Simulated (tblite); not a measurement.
## Run report: Si2H4SCl (charge +1), energy and gradient calculation

System: Si2H4SCl, charge +1.
Method: GFN1-xTB, R-SCC (tblite 0.8.0).

The geometry is that of the parent species in another charge or spin state. The geometry comes from this level: PBE0-D4/def2-TZVP.

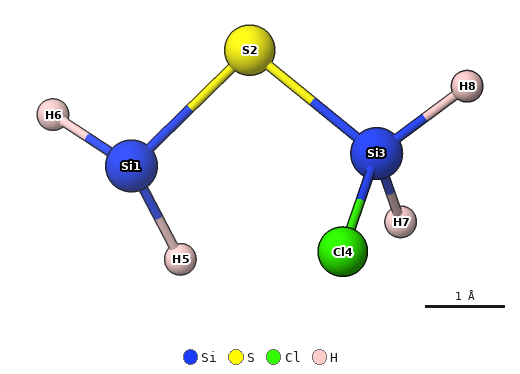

*The input geometry (ball-and-stick view, seen at a tilt; atoms are numbered from 1 in the order of the input).*

Results in brief:

```json
{"quantity": "outcome", "value": "converged"}
{"quantity": "total energy", "value": "−13.479326 hartree"}
{"quantity": "basis functions", "value": "44"}
{"quantity": "largest force", "value": "3.147 eV/Å"}
{"quantity": "HOMO", "value": "−16.40 eV"}
{"quantity": "LUMO", "value": "−14.41 eV"}
{"quantity": "hardware", "value": "1 thread of Intel Xeon @ 2.50GHz (Skylake/Cascade Lake), 189 GiB of memory available, shared host"}
{"quantity": "wall time", "value": "0.8 s"}
{"quantity": "peak memory", "value": "0.066 GiB"}
```

Input (xtb_job.py):
```python
"""GFN1-xTB energy and gradient"""
import json
import numpy as np
from tblite.interface import Calculator

symbols = ["Si", "S", "Si", "Cl", "H", "H", "H", "H"]
numbers = np.array([14, 16, 14, 17, 1, 1, 1, 1])
positions = np.array([
    [-0.830000, 1.647200, 0.145600],
    [0.976900, 0.723000, 0.822600],
    [0.614000, -1.237900, 0.096600],
    [-1.107300, -2.038700, 0.879200],
    [-1.242500, 1.052400, -1.158400],
    [-0.531700, 3.098400, 0.001500],
    [0.452700, -1.236900, -1.373300],
    [1.760100, -2.064600, 0.530300],
]) / 0.52917721  # angstrom to bohr

calculator = Calculator("GFN1-xTB", numbers, positions, charge=1, uhf=0)
calculator.set("accuracy", 0.1)
sp = calculator.singlepoint()

print(f"Total energy: {sp.get('energy') * 627.5095:.8f} kcal/mol")
eps = np.atleast_2d(sp.get("orbital-energies")) * 27.211386
occ = np.atleast_2d(sp.get("orbital-occupations"))
filled = occ.sum(axis=0) if eps.shape[0] == 1 else occ[0]
homo = np.nonzero(filled > 0.5)[0].max()
print("  MO   occupation   energy/eV")
for i in range(max(0, homo - 4), min(eps.shape[1], homo + 5)):
    print(f"{i + 1:4d} {filled[i]:10.4f} {eps[0, i]:12.4f}")
mu = sp.get("dipole") * 2.541746
print(f"dipole: {np.linalg.norm(mu):.4f} D, components " + " ".join(f"{c:.4f}" for c in mu))
q = sp.get("charges")
g = sp.get("gradient")
print("atom     charge      dE/dx        dE/dy        dE/dz   (Eh/bohr)")
for i, s in enumerate(symbols):
    print(f"{s:<2}{i + 1:<3} {q[i]:9.4f} {g[i, 0]:12.7f} {g[i, 1]:12.7f} {g[i, 2]:12.7f}")
print(f"gradient norm {np.linalg.norm(g):.6f} Eh/bohr")
out = {k: np.asarray(sp.get(k)).tolist() for k in ("energy", "gradient", "charges", "dipole", "orbital-energies", "orbital-occupations")}
out.update(symbols=symbols, positions=(positions * 0.529177210903).tolist())
json.dump(out, open("results.json", "w"))
```

Launch command:
```bash
python xtb_job.py
```

Log:
```
------------------------------------------------------------
  cycle        total energy    energy error   density error
------------------------------------------------------------
      1     -13.29805009390  -1.3357858E+01   4.6856494E-01
      2     -13.38186051814  -8.3810424E-02   2.5912492E-01
      3     -13.40412750021  -2.2266982E-02   1.9574156E-01
      4     -13.47725755111  -7.3130051E-02   3.0054447E-02
      5     -13.47828288343  -1.0253323E-03   1.8771356E-02
      6     -13.47920752556  -9.2464213E-04   7.5082970E-03
      7     -13.47929549458  -8.7969018E-05   3.0177935E-03
      8     -13.47932525076  -2.9756182E-05   6.2612592E-04
      9     -13.47932601775  -7.6698919E-07   7.3621510E-05
     10     -13.47932603879  -2.1041378E-08   2.5838984E-05
     11     -13.47932603960  -8.1462481E-10   7.8331627E-06
     12     -13.47932603979  -1.8783908E-10   6.3804286E-07
------------------------------------------------------------

 total:                                   0.031 sec
Total energy: -8458.40514357 kcal/mol
  MO   occupation   energy/eV
   8     2.0000     -17.4843
   9     2.0000     -17.1797
  10     2.0000     -16.8967
  11     2.0000     -16.6973
  12     2.0000     -16.3998
  13     0.0000     -14.4113
  14     0.0000     -11.3368
  15     0.0000     -10.8395
  16     0.0000     -10.5443
dipole: 6.7525 D, components -4.0413 5.2758 1.1962
atom     charge      dE/dx        dE/dy        dE/dz   (Eh/bohr)
Si1      0.6251   -0.0582613    0.0088496    0.0164805
S 2     -0.0591    0.0341596   -0.0298750    0.0002900
Si3      0.4126    0.0180139    0.0374445   -0.0006104
Cl4     -0.0153   -0.0195614   -0.0094759    0.0087248
H 5      0.0406    0.0106714   -0.0038397   -0.0119765
H 6      0.0576    0.0111667    0.0066966   -0.0087095
H 7     -0.0445   -0.0024220   -0.0010338   -0.0074617
H 8     -0.0171    0.0062332   -0.0087663    0.0032628
gradient norm 0.093732 Eh/bohr
```

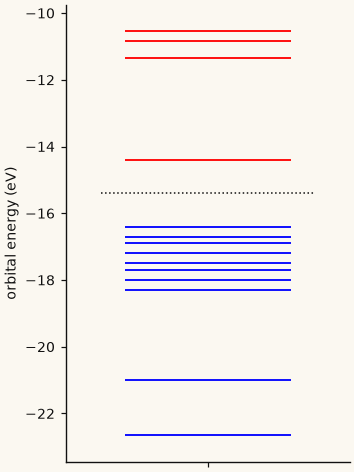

*Orbital energies near the frontier; the dotted line parts filled from empty levels, and levels within 0.02 eV of each other stand side by side.*

Highest filled −16.40 eV, lowest empty −14.41 eV, 1.99 eV apart.

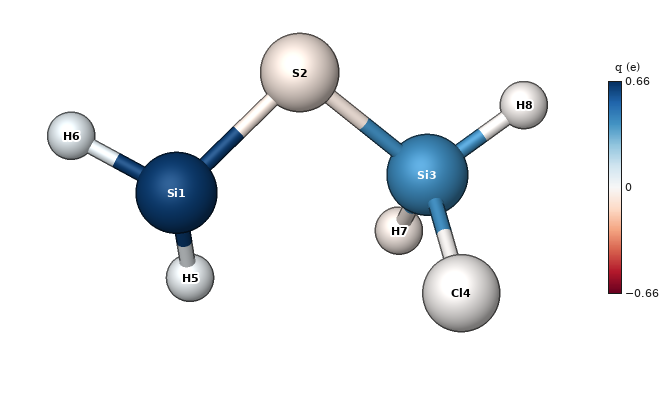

*Mulliken charges, as the colour of each atom (ball-and-stick view, seen at a tilt; atoms are numbered from 1 in the order of the input).*

By element: Si +0.41 to +0.63, S −0.06, Cl −0.02 and H −0.04 to +0.06 e.
